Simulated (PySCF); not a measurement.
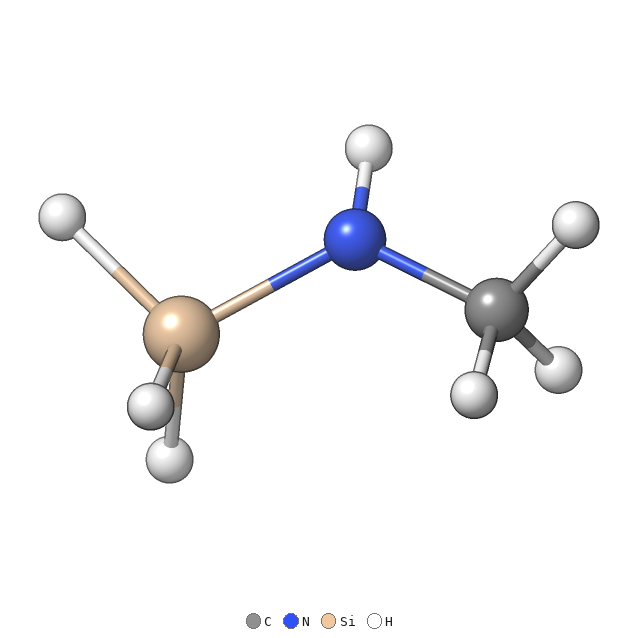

Rendered structure (ball-and-stick style).

Describe the molecule.

The molecule is CH₇NSi. Its SMILES string is `CN[SiH3]`. It has no ring. Among its groups: Si–H bond, Si–N bond. This geometry has C1 symmetry. Coordination, clear cases only: 1 C tetrahedral; 1 Si tetrahedral.

The parts below concern this one geometry. Atoms keep their numbers from picture to picture. Computed geometry: PBE0-D3(BJ)/def2-SVP optimisation. No frequency run is at hand to confirm it as a minimum.

Spin–spin coupling

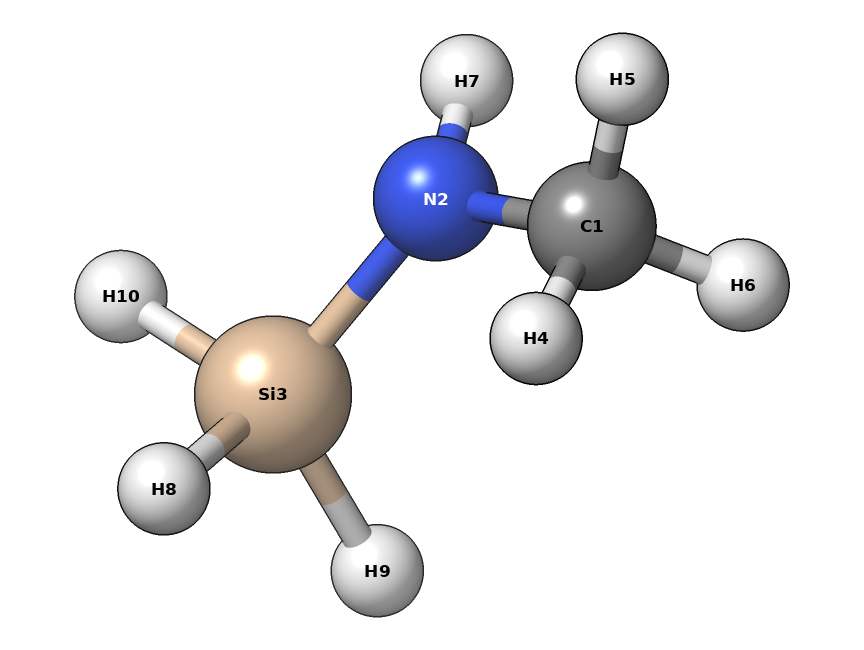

No frequency run is at hand to confirm it as a minimum. Level of theory: B3LYP/6-31G* indirect spin-spin coupling, non-relativistic, gas phase (PySCF 2.14.0). Isotopes: 13C, 1H, 15N, 29Si.

Give the spin–spin coupling constants of these pairs, with the number of bonds between them: N2/Si3, Si3/H9, Si3/H10, C1/Si3.

```json
{"pair": "N2, Si3", "bonds apart": "1", "J (Hz)": "20.6"}
{"pair": "Si3, H9", "bonds apart": "1", "J (Hz)": "−175.5"}
{"pair": "Si3, H10", "bonds apart": "1", "J (Hz)": "−184.8"}
{"pair": "C1, Si3", "bonds apart": "2", "J (Hz)": "−1.1"}
```

Levels of theory compared

No frequency run is at hand to confirm it as a minimum. Program: PySCF 2.14.0.

Tabulate HOMO–LUMO gap (eV) at these levels: B3LYP/def2-SVPD; BHandHLYP/def2-SVPD; CAM-B3LYP/def2-SVPD; HF/def2-SVPD; PBE0/6-31G*; PBE0/def2-SVPD; PBE0/def2-TZVP.

| level | HOMO–LUMO gap (eV) |
| --- | --- |
| B3LYP/def2-SVPD | 6.64 |
| BHandHLYP/def2-SVPD | 9.03 |
| CAM-B3LYP/def2-SVPD | 9.27 |
| HF/def2-SVPD | 12.65 |
| PBE0/6-31G* | 7.53 |
| PBE0/def2-SVPD | 7.12 |
| PBE0/def2-TZVP | 7.21 |

Dipole moment

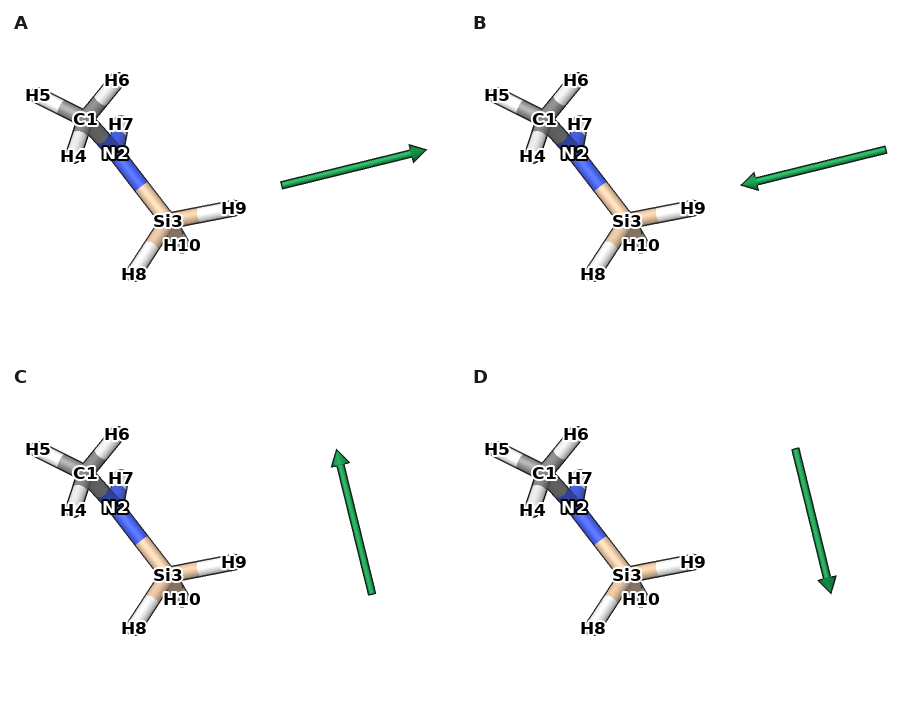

The same molecule four times, each with an arrow. No frequency run is at hand to confirm it as a minimum. Method: BHandHLYP/def2-SVPD, gas phase (PySCF 2.14.0).

Question: Which arrow points along the dipole moment, from the negative to the positive end?

Answer: C. The dipole moment is 1.14 D; it points from the side of H8 to the side of H5, H6 (the outermost atoms at the two ends).

Run times: 9 timed runs behind this (inputs of 10 atoms) needed 2.2 to 12 s of wall time each (median 8.8 s), on one thread of Arm Neoverse V2. Of these: TDDFT HF/def2-SVPD, 2.2 s; B3LYP/6-31G* indirect spin-spin coupling, 2.9 s; TDDFT PBE0/def2-TZVP, 6.7 s; TDDFT PBE0/def2-SVPD, 10 s; TDDFT B3LYP/def2-SVPD, 10 s; TDDFT CAM-B3LYP/def2-SVPD, 12 s. Each time covers all that its run computed. The hosts were shared with other jobs.
